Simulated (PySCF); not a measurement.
# Run report: C$_{7}$H$_{15}$AlO, geometry relaxation

C$_{7}$H$_{15}$AlO, computed with PBE0-D3(BJ)/def2-SVP geometry optimisation, gas phase (PySCF 2.14.0).

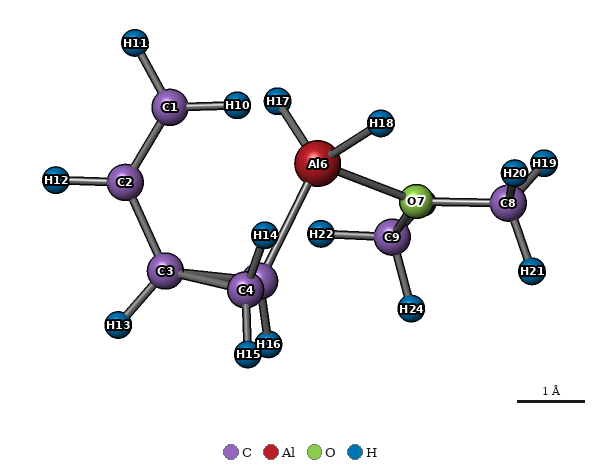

Fig. 1: The structure as given in the input (ball-and-stick view, seen at a tilt; atoms are numbered from 1 in the order of the input). Sticks mark near contacts. Bond lengths as drawn: Al–C 2.02 Å, Al–H 1.58 to 1.59 Å, Al–O 1.92 Å, C–C 1.34 to 1.54 Å, C–H 1.05 to 1.11 Å and C–O 1.40 to 1.41 Å.

## Input file
```
{"job": {"xc": "PBE0", "basis": "def2-SVP", "d3": "d3bj", "grid": 1, "shake": 0.01, "kind": "geom"}, "charge": 0, "multiplicity": 1}
C     -2.575240     0.457560     1.079260
C     -2.850610     0.640990    -0.219320
C     -2.184820    -0.081250    -1.305500
C     -1.609320    -1.460340    -1.070910
C     -0.664860    -0.324710    -1.176570
Al     0.071000     0.167470     0.642260
O      1.962590     0.156620     0.299620
C      2.979790    -0.724490     0.705210
C      2.395920     1.179370    -0.548740
H     -1.895200    -0.259530     1.443020
H     -3.119430     1.046870     1.839780
H     -3.582730     1.368880    -0.525290
H     -2.578920     0.146210    -2.297860
H     -1.839110    -1.897730    -0.085460
H     -1.722310    -2.183730    -1.880160
H     -0.163380    -0.279310    -2.133540
H      0.048230     1.666160     1.138380
H      0.178830    -1.020530     1.691590
H      3.736540    -0.209150     1.276220
H      2.455500    -1.458040     1.355010
H      3.400460    -1.229630    -0.160430
H      1.527390     1.758230    -0.808020
H      3.161340     1.807790    -0.103450
H      2.804040     0.751870    -1.493950
```

The first line tells a small driver script what to run in PySCF; the rest is the geometry in Å.

Command:
```bash
OMP_NUM_THREADS=1 python <driver script> task.json out
```

## Output
```
step   0  E = -592.49579584  max force = 0.037788
step   1  E = -592.50657704  max force = 0.011363
step   2  E = -592.51042489  max force = 0.008715
step   3  E = -592.51139058  max force = 0.004971
step   4  E = -592.51132057  max force = 0.005688
step   5  E = -592.51212240  max force = 0.002391
step   6  E = -592.51235343  max force = 0.001377
step   7  E = -592.51262721  max force = 0.002019
step   8  E = -592.51292934  max force = 0.002951
step   9  E = -592.51307997  max force = 0.002151
step  10  E = -592.51329258  max force = 0.002571
step  11  E = -592.51334850  max force = 0.001810
step  12  E = -592.51342426  max force = 0.001135
step  13  E = -592.51351824  max force = 0.001149
step  14  E = -592.51357979  max force = 0.001232
step  15  E = -592.51373435  max force = 0.002212
step  16  E = -592.51388307  max force = 0.002598
step  17  E = -592.51382089  max force = 0.002794
step  18  E = -592.51411918  max force = 0.001717
step  19  E = -592.51417246  max force = 0.001051
step  20  E = -592.51420142  max force = 0.000470
step  21  E = -592.51421233  max force = 0.000275
optimisation converged
```

## Trajectory as extended XYZ (Å, eV, eV/Å), 4 of the 22 frames kept, from step=0 to step=21
```
24
Properties=species:S:1:pos:R:3:forces:R:3 step=0 energy=-16122.63182
C    -2.5752    0.4576    1.0793   -1.9432   1.7755  -0.2928
C    -2.8506    0.6410   -0.2193    0.4043  -0.7082   0.3617
C    -2.1848   -0.0813   -1.3055    0.6050  -0.2029  -0.1511
C    -1.6093   -1.4603   -1.0709   -0.9157  -0.2795   0.0429
C    -0.6649   -0.3247   -1.1766   -0.2644   0.3112   0.9372
Al    0.0710    0.1675    0.6423   -0.3130   0.0390  -0.3793
O     1.9626    0.1566    0.2996    0.9010   0.2827  -0.1924
C     2.9798   -0.7245    0.7052   -1.3253  -1.0112   0.6056
C     2.3959    1.1794   -0.5487    0.4844  -0.4462  -1.3030
H    -1.8952   -0.2595    1.4430    0.8808  -1.3777   0.6740
H    -3.1194    1.0469    1.8398    0.4036  -0.2270  -0.1969
H    -3.5827    1.3689   -0.5253   -0.4840   0.4950  -0.0099
H    -2.5789    0.1462   -2.2979    0.0653  -0.1211  -0.1391
H    -1.8391   -1.8977   -0.0855    0.1635   0.0160  -0.1405
H    -1.7223   -2.1837   -1.8802    0.0669  -0.0696  -0.1778
H    -0.1634   -0.2793   -2.1335    0.4959   0.0991  -0.3700
H     0.0482    1.6662    1.1384   -0.0078   0.3341   0.1140
H     0.1788   -1.0205    1.6916   -0.1540  -0.2459   0.2104
H     3.7365   -0.2092    1.2762    0.5709   0.4347   0.3234
H     2.4555   -1.4580    1.3550    0.4401   0.1549  -0.2208
H     3.4005   -1.2296   -0.1604    0.2953  -0.2097  -0.3694
H     1.5274    1.7582   -0.8080   -0.5492   0.6267  -0.1136
H     3.1613    1.8078   -0.1035    0.2710   0.2782   0.4651
H     2.8040    0.7519   -1.4939   -0.0914   0.0519   0.3224
24
Properties=species:S:1:pos:R:3:forces:R:3 step=7 energy=-16123.08982
C    -2.9816    0.0842    1.1546   -0.1038   0.0720  -0.0007
C    -2.9554    0.5487   -0.1020    0.0881  -0.1002   0.0378
C    -2.1719   -0.0283   -1.2195   -0.0927  -0.0238  -0.0354
C    -1.5750   -1.4009   -1.1334   -0.0075   0.0224   0.0000
C    -0.6668   -0.2106   -1.0238    0.0790   0.0986   0.0252
Al    0.0976    0.4503    0.6849   -0.0152  -0.0250  -0.0294
O     2.0620    0.2562    0.2191    0.0003   0.0007   0.0497
C     2.9210   -0.7275    0.7635   -0.0130  -0.0132  -0.0215
C     2.6448    1.0701   -0.7784    0.0175  -0.0089  -0.0290
H    -2.4730   -0.8378    1.4516    0.0135  -0.0069   0.0046
H    -3.5335    0.6119    1.9353   -0.0005  -0.0035   0.0243
H    -3.5140    1.4633   -0.3340    0.0363   0.0177   0.0196
H    -2.5080    0.2967   -2.2094    0.0292  -0.0214  -0.0227
H    -1.7838   -1.9954   -0.2372    0.0058  -0.0148  -0.0112
H    -1.5637   -1.9896   -2.0563   -0.0068  -0.0067   0.0068
H    -0.0822   -0.0135   -1.9342   -0.0134  -0.0160  -0.0320
H     0.1002    2.0404    0.8931   -0.0034   0.0134  -0.0123
H     0.1610   -0.5188    1.9647   -0.0206  -0.0120   0.0030
H     3.7928   -0.2474    1.2366    0.0160   0.0021  -0.0007
H     2.3453   -1.2761    1.5182   -0.0078   0.0104  -0.0005
H     3.2592   -1.4186   -0.0259    0.0043  -0.0007  -0.0018
H     1.8912    1.8041   -1.0898   -0.0057   0.0070   0.0191
H     3.5218    1.5987   -0.3714    0.0069   0.0103  -0.0024
H     2.9481    0.4595   -1.6451   -0.0064  -0.0015   0.0094
24
Properties=species:S:1:pos:R:3:forces:R:3 step=14 energy=-16123.11574
C    -3.1815    0.0232    1.1054   -0.0016   0.0448  -0.0226
C    -2.8952    0.5416   -0.0946    0.0158  -0.0211   0.0026
C    -2.1359   -0.1211   -1.1825   -0.0594   0.0104  -0.0062
C    -1.4577   -1.4378   -1.0005    0.0289   0.0167  -0.0016
C    -0.6179   -0.1817   -1.0356    0.0266  -0.0203   0.0154
Al    0.1216    0.5655    0.6443   -0.0450  -0.0185  -0.0375
O     2.0928    0.3609    0.2669    0.0327  -0.0104   0.0633
C     2.8104   -0.8062    0.6251   -0.0078  -0.0133  -0.0291
C     2.7397    1.1891   -0.6795   -0.0010   0.0058  -0.0288
H    -2.9236   -1.0072    1.3631   -0.0013  -0.0117   0.0281
H    -3.6854    0.6187    1.8705    0.0035  -0.0114   0.0105
H    -3.1884    1.5793   -0.2998   -0.0115  -0.0050   0.0006
H    -2.5219    0.0932   -2.1862    0.0265   0.0016  -0.0053
H    -1.5686   -1.9649   -0.0470    0.0009  -0.0102  -0.0053
H    -1.4405   -2.1065   -1.8668   -0.0124  -0.0001  -0.0019
H    -0.0766   -0.0280   -1.9800    0.0000   0.0080  -0.0072
H     0.1134    2.1628    0.7998    0.0014   0.0063  -0.0022
H     0.0992   -0.3770    1.9444    0.0008   0.0120   0.0118
H     3.7750   -0.5278    1.0788    0.0088  -0.0006  -0.0073
H     2.1987   -1.3483    1.3560   -0.0022   0.0103   0.0052
H     2.9823   -1.4388   -0.2612    0.0006  -0.0011   0.0007
H     2.0945    2.0607   -0.8457    0.0001   0.0036   0.0131
H     3.7130    1.5218   -0.2848    0.0010   0.0043  -0.0005
H     2.8886    0.6482   -1.6288   -0.0052   0.0000   0.0040
24
Properties=species:S:1:pos:R:3:forces:R:3 step=21 energy=-16123.13295
C    -3.1073    0.0466    1.1337   -0.0074   0.0124  -0.0085
C    -2.8769    0.4589   -0.1188    0.0035  -0.0068   0.0064
C    -2.0677   -0.2375   -1.1471    0.0075   0.0044  -0.0076
C    -1.3396   -1.5128   -0.8778   -0.0007  -0.0004   0.0007
C    -0.5497   -0.2292   -0.9634    0.0018  -0.0023   0.0089
Al    0.1112    0.6428    0.6906   -0.0010  -0.0002  -0.0010
O     2.0970    0.4499    0.3408   -0.0141   0.0100  -0.0012
C     2.6350   -0.8609    0.3572    0.0058  -0.0125  -0.0011
C     2.7378    1.3376   -0.5576    0.0043  -0.0032   0.0005
H    -2.7604   -0.9238    1.4992    0.0022  -0.0054   0.0041
H    -3.6547    0.6744    1.8409    0.0007  -0.0027   0.0028
H    -3.2641    1.4399   -0.4224   -0.0010   0.0002   0.0011
H    -2.4295   -0.0947   -2.1715   -0.0039   0.0000   0.0002
H    -1.4538   -1.9931    0.1000   -0.0017   0.0005   0.0005
H    -1.2824   -2.2261   -1.7062    0.0002   0.0003  -0.0007
H     0.0050   -0.1006   -1.9042   -0.0011   0.0005  -0.0028
H     0.0766    2.2453    0.7554    0.0006   0.0017  -0.0023
H     0.0777   -0.2250    2.0408    0.0026  -0.0024  -0.0002
H     3.7017   -0.8218    0.6283    0.0007   0.0007   0.0006
H     2.0794   -1.4263    1.1156   -0.0004   0.0015  -0.0009
H     2.5133   -1.3423   -0.6270    0.0000   0.0017  -0.0004
H     2.2323    2.3068   -0.4674    0.0018   0.0010   0.0015
H     3.7995    1.4423   -0.2838    0.0015  -0.0003  -0.0007
H     2.6553    0.9691   -1.5938   -0.0016   0.0012   0.0000
```

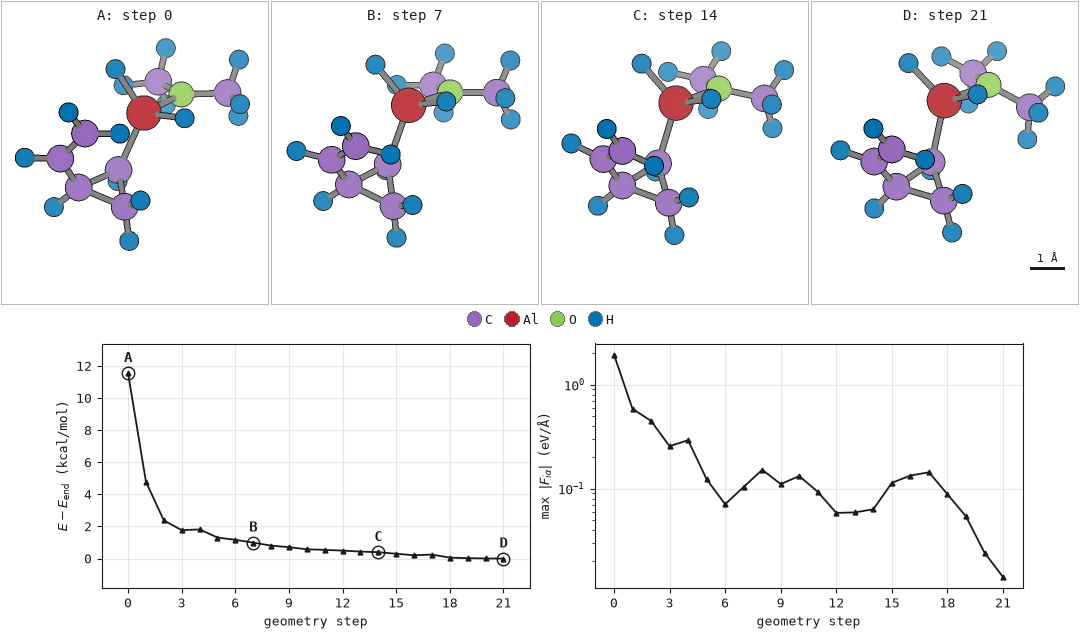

Fig. 2: Frames of the relaxation (ball-and-stick view, seen at a tilt) above the curves, on which the letters mark them (steps are counted from 0).

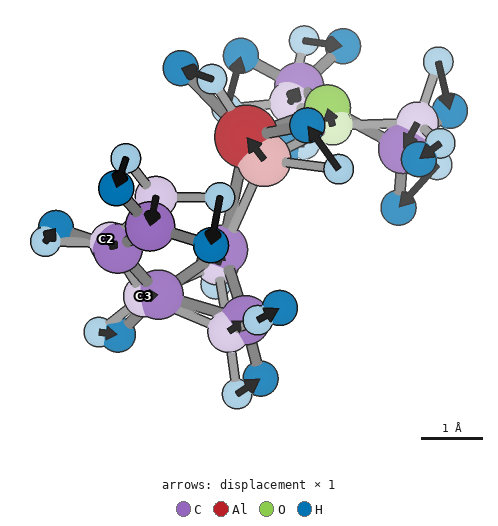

Fig. 3: Start (faint) and end (solid) with the displacements as black arrows, at true length (ball-and-stick view, seen at a tilt). The two geometries are laid on each other by the best rigid fit. The energy falls by 11.6 kcal/mol in 21 geometry steps. Largest force component: 1.9 eV/Å at the start, 0.014 eV/Å at the end. The largest move after the best rigid fit is that of H10, 1.09 Å. Largest moves by element: H 1.09 Å, C 0.67 Å, Al 0.48 Å, O 0.32 Å. Among the contacts that change: Al6–O7 1.922 → 2.026 Å, C1–H10 1.053 → 1.093 Å, C5–Al6 2.023 → 1.983 Å, C4–C5 1.481 → 1.510 Å. Among the angles that change: Al6–O7–C8 131.6° → 117.3°, C4–C5–Al6 110.8° → 120.1°, Al6–C5–H16 128.1° → 119.6°. (Atoms are counted from 1 in the order of the input.)

## Results in brief

```json
{"quantity": "outcome", "value": "converged"}
{"quantity": "total energy", "value": "−592.514212 hartree"}
{"quantity": "dipole moment", "value": "5.02 D"}
{"quantity": "point group", "value": "C1"}
{"quantity": "hardware", "value": "1 CPU thread, shared host"}
{"quantity": "wall time", "value": "20 min"}
{"quantity": "peak memory", "value": "0.92 GiB"}
```

Hardware used: one thread of Intel Xeon at 2.5 GHz. The machine was shared with other jobs.
